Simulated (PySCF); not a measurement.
**C3H11BN2Si: density, localisation and related maps**

Input

```
{"job": {"kind": "uv", "xc": "PBE0", "basis": "def2-SVPD", "nstates": 8, "ntriplets": 3}, "charge": 0, "multiplicity": 1}
B     -0.978316     1.966038     0.216083
C     -1.127421     0.467231    -0.031849
C     -1.239595    -0.536963     1.130966
C     -0.041405    -1.469101     0.850090
Si     0.609319    -0.266005    -0.481772
N      0.713145    -0.988089    -2.047969
N      1.919368     0.817911    -0.159057
H     -0.699607     2.374976     1.281644
H     -1.084202     2.724589    -0.671901
H     -1.803905     0.199862    -0.841595
H     -2.194616    -1.061198     1.139228
H     -1.122803    -0.032479     2.089593
H      0.578124    -1.649420     1.726569
H     -0.359219    -2.438998     0.473877
H      0.680484    -0.368927    -2.842254
H      1.426554    -1.683302    -2.194744
H      2.870056     0.504512    -0.273315
H      1.845277     1.445681     0.624747
```

Command:

```sh
OMP_NUM_THREADS=1 python probes_run.py task.json out
```

Geometry: GFN2-xTB.

Computed with PySCF 2.14.0, PBE0/def2-SVPD, SCF density, gas phase.

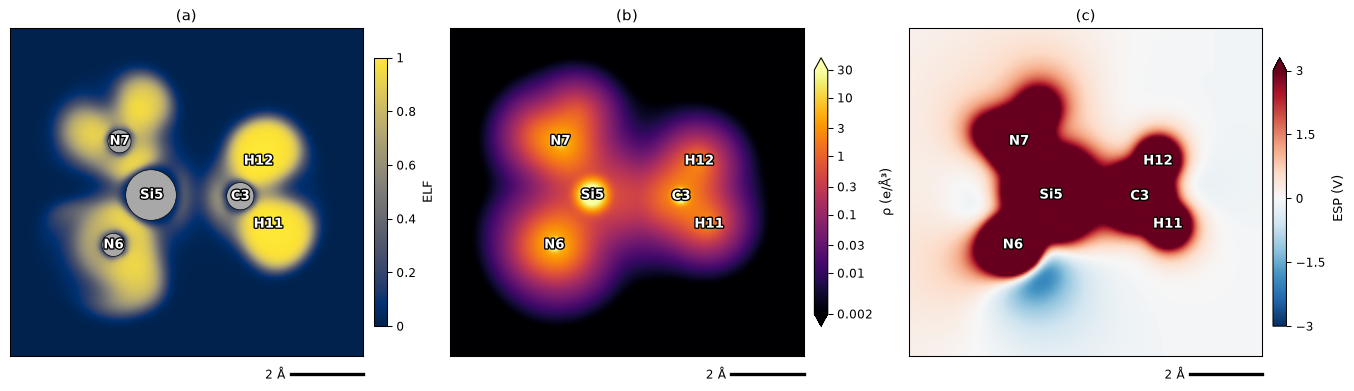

Figure 1. (a) electron localisation function; (b) electron density; (c) electrostatic potential on the plane of atoms H11, C3 and H12. Grey discs cover the atomic cores in the ELF map.

**Describe what can be read from this map.**

The plane passes through C, Si, N and H nuclei.
Si–N (1.73 Å): the density is about 1.1 e/Å³ at the midpoint; the ELF peaks at about 0.90 between the atoms (a polar covalent bond).
C–H (1.09 Å): the density is about 1.9 e/Å³ at the midpoint; the ELF climbs to about 1 towards the hydrogen, as it does in any bond to H: an ordinary covalent bond to hydrogen.
The ELF also peaks beside N6, away from the bonds: lone-pair regions.
In this plane, outside the dense part of the molecule, the potential is most negative (−2.0 V) near N6.

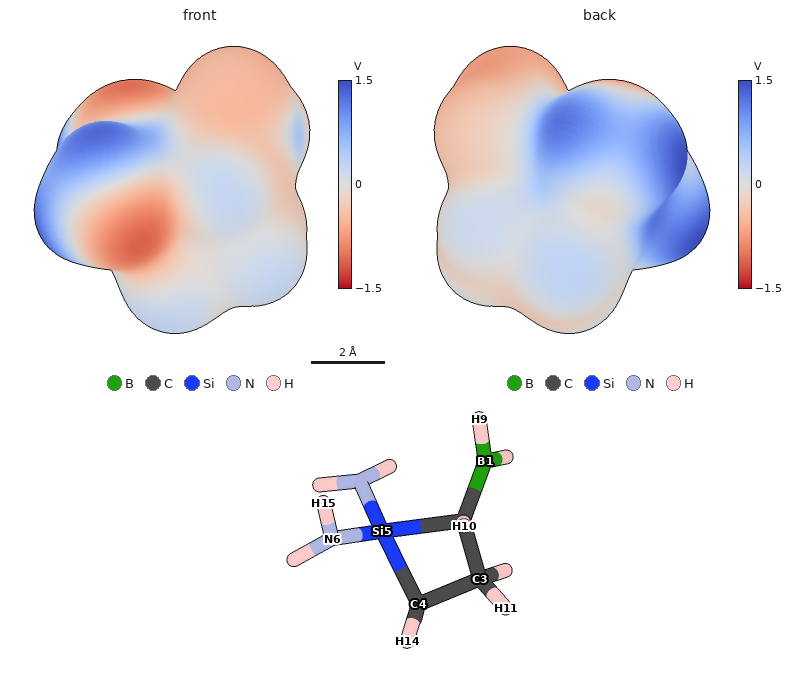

Figure 2. The electrostatic potential painted on the density surface at 0.001 e/bohr³, seen from the front and from behind; red is negative and blue positive. The bare structure is drawn below in the same view.

**Describe the electrostatic potential map.**

The most negative region (about −1.1 V) lies over N6, the most positive (about +1.4 V) over H16 and H17. N6 is a likely acceptor of a hydrogen bond.

Time and hardware: the TDDFT PBE0/def2-SVPD run behind this (18 atoms in its input) needed 2.4 min (wall time) on one thread of Intel Xeon at 2.5 GHz, with a peak memory of 1 GiB. The host was shared with other jobs.
